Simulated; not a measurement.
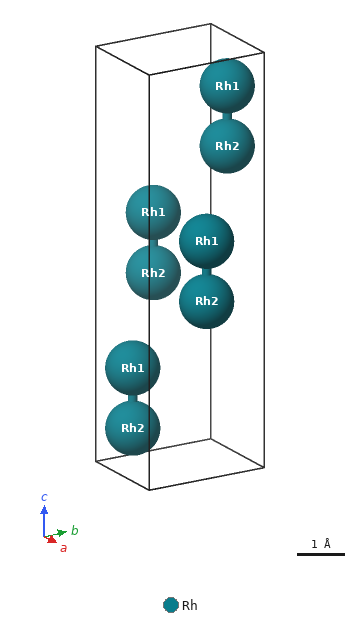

*The input geometry (ball-and-stick view of the cell 3 times as large as that of the calculation, set on its symmetry axes, seen slightly off an axis; atoms are numbered from 1 in the order of the input).*

Near neighbours in the crystal (not all of them lie inside the picture): Rh has 1 Rh at 1.31 Å.

Single-point calculation, with input and output: Rh

- system: Rh (2 atoms in the cell)
- method: DFT, PBE, dispersion d4, plane waves, PAW

The structure was built on a prototype by a generator; it need not be a known phase. The run did not end well. Figures and captions count atoms from 1; the log counts them from 0 in places.

### Output
```
Engine: dft, aarch64-unknown-linux-gnu
Pseudopotentials: kind: paw
Pseudopotential: Rh, paw, valence charge 17, recommended cutoff 420 eV (normal), Rh.paw
Functional definition: PBE
  parameter kappa = 0.804
  parameter beta = 0.06672455060314922
  exchange = pbe_x(kappa = kappa, mu = beta*pi^2/3)
  correlation = pbe_c(beta = beta)
Crystal: 2 atoms, lattice volume = 35.125 Å³
Basis set: ecut = 1000 eV, 2565 PW (Γ)
Bands: 21, of which v1, the nominal top of the filled ones, is band 17 counted from 1 (16 counted from 0)
Symmetry: 1 space group operations
k-points: 504 of 1000 (time reversal used)
Non-local potential: Rh, projectors of the file, l = 0: 3, l = 1: 2, l = 2: 2, l = 3: 1
PAW form: soft (Blöchl's): semilocal exchange-correlation on the pseudo side does not see the compensation charge
PAW one-centre angular grid: Rh, 590 points (default); XC on 64 Gauss nodes
Initial density: superposition of atomic densities (neutral atoms: chi_scale 0, normalization atom), corrected by the library's trained network
Initial wavefunctions: pseudopotential atomic-orbital guess
Functional: x = pbe(κ = 0.804, μ = 0.2195149727645171), c = pbe(β = 0.06672455060314922)
SCF iter   1: F=—  HF=-12756.968465 eV  |F-HF|=—  |Δ(HF+E_count)|=         —  Δρ=9.47e-2  dr2=2.91e0  ethr=1.77e-3  ⟨swp⟩=6.1  Hψ=60508  notcnv=0
preconditioner: auto → Kerker (q_TF=auto, 2.714 Å⁻¹)  [metal: Δε(μ)=0.015 eV  Ē_g=11.565 eV  σ=0.050 eV  W_gap=0.08  n_scr=14 (ndim 8)  ℏωp=26.6 eV  f_vac=0.006  D(μ)=1.23/eV (n_scr^D=14)]
SCF iter   2: F=—  HF=-12756.671405 eV  |F-HF|=—  |Δ(HF+E_count)|=   2.97e-1  Δρ=4.10e-2  dr2=5.42e-1  ethr=1.77e-3  ⟨swp⟩=2.1  Hψ=24250  notcnv=0
SCF iter   3: F=—  HF=-12756.658177 eV  |F-HF|=—  |Δ(HF+E_count)|=   1.32e-2  Δρ=1.69e-2  dr2=7.36e-2  ethr=1.59e-3  ⟨swp⟩=2.4  Hψ=17622  notcnv=0
SCF iter   4: F=—  HF=-12756.653419 eV  |F-HF|=—  |Δ(HF+E_count)|=   4.76e-3  Δρ=6.53e-3  dr2=7.55e-3  ethr=2.17e-4  ⟨swp⟩=2.9  Hψ=22643  notcnv=0
SCF iter   5: F=—  HF=-12756.654321 eV  |F-HF|=—  |Δ(HF+E_count)|=   9.03e-4  Δρ=1.85e-3  dr2=1.91e-3  ethr=2.22e-5  ⟨swp⟩=2.6  Hψ=17477  notcnv=0
SCF iter   6: F=—  HF=-12756.654379 eV  |F-HF|=—  |Δ(HF+E_count)|=   5.74e-5  Δρ=1.08e-3  dr2=5.00e-4  ethr=5.63e-6  ⟨swp⟩=1.5  Hψ=12951  notcnv=0
SCF iter   7: F=—  HF=-12756.654349 eV  |F-HF|=—  |Δ(HF+E_count)|=   2.95e-5  Δρ=2.67e-4  dr2=3.37e-5  ethr=1.47e-6  ⟨swp⟩=2.1  Hψ=15150  notcnv=0
SCF iter   8: F=—  HF=-12756.654348 eV  |F-HF|=—  |Δ(HF+E_count)|=   1.71e-6  Δρ=3.60e-5  dr2=6.49e-7  ethr=9.92e-8  ⟨swp⟩=2.0  Hψ=13103  notcnv=0
```

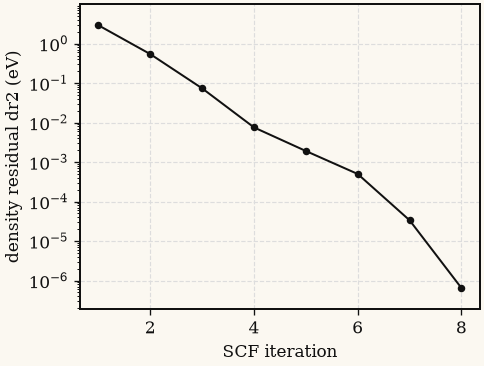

*Convergence of the self-consistent field: density residual dr2 against the SCF iteration.*

The run ended after 8 iterations.

This output came from the following input.

### Input file
```yaml
crystal:
  lattice:
    - [0.0, 2.599334149, 2.599334149]
    - [2.599334149, 0.0, 2.599334149]
    - [2.599334149, 2.599334149, 0.0]
  atoms:
    - { symbol: Rh, position: [-0.2825, -0.0725, -0.0725] }
    - { symbol: Rh, position: [0.2825, 0.0725, 0.0725] }
  symmetry: { detect: false }
kpoints:
  mp_grid: { grid: [10, 10, 10] }
scf:
  occupations: { method: fermi_dirac, width: 0.05 }
hamiltonian:
  xc: pbe
  pseudopotentials: { kind: paw }
  dispersion: d4
output:
  forces: true
  stress: true
  eigenvalues: true
basis:
  ecutwfc: 1000
  xc_grid: 1
```

Launched with:
```bash
dft run input.yaml --threads 1 --pin off --max-ram 2048MiB --backend cpu --events-out ev --progress --plain --runs-dir out
```

### What the run reported

| quantity | value |
| --- | --- |
| outcome | stopped at the time limit |
| space group (tolerance 0.01 Å) | R-3m (166) |
| hardware | 1 thread of Arm Neoverse V1, 24 GiB of memory available, shared host |
| wall time | 2.2 min |
| peak memory | 1.2 GiB |

### Diagnosis

Settings chosen away from the usual ones: crystal.symmetry = {"detect": false}, hamiltonian.dispersion = "d4", basis.xc_grid = 1. The run was cut off by its time limit, so the output is incomplete. The program warns: Warning: RAYON_NUM_THREADS=1 ignored (pool sized by the plan → 1); use --threads N.
